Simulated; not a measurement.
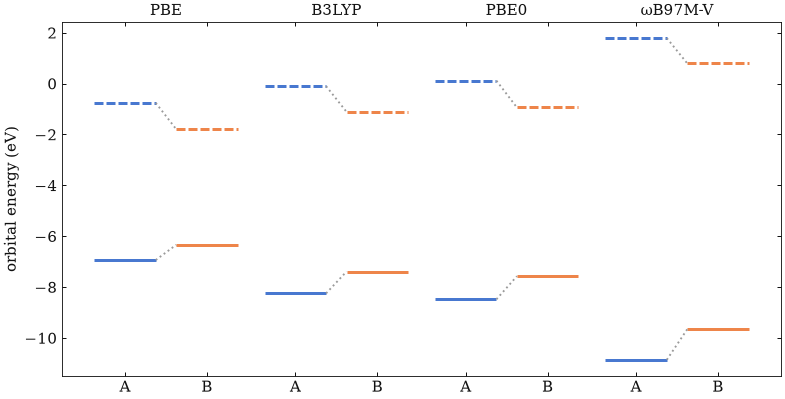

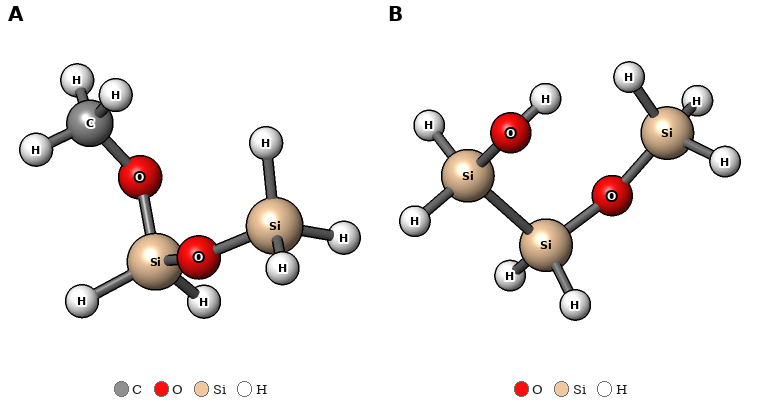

One change: A, CH₈O₂Si₂ (SMILES CO[SiH2]O[SiH3]), becomes B, Si₃H₈O₂ (SMILES O[SiH2][SiH2]O[SiH3]). CH₃O (bound through O) on Si is replaced by SiH₃O (bound through Si). HOMO (solid) and LUMO (dashed) computed in def2-TZVPP at PBE0-D4/def2-TZVP geometries, both minima by their frequencies, gas phase. Empty levels above zero depend strongly on the basis.

### What does the change do to HOMO and LUMO?

PBE: the HOMO rises by 0.60 eV, the LUMO falls by 1.03 eV, and the separation goes from 6.18 to 4.55 eV. B3LYP: the HOMO rises by 0.86 eV, the LUMO falls by 1.01 eV, and the separation goes from 8.15 to 6.28 eV. PBE0: the HOMO rises by 0.91 eV, the LUMO falls by 1.05 eV, and the separation goes from 8.59 to 6.63 eV. ωB97M-V: the HOMO rises by 1.20 eV, the LUMO falls by 0.99 eV, and the separation goes from 12.65 to 10.45 eV.

### Do the functionals agree on the effect?

They agree on the direction for both levels; the HOMO shift lies between 0.60 and 1.20 eV and the LUMO shift between −1.05 and −0.99 eV, while the separations themselves differ by up to 6.5 eV between functionals.

Caveats: one conformer of each flexible molecule.
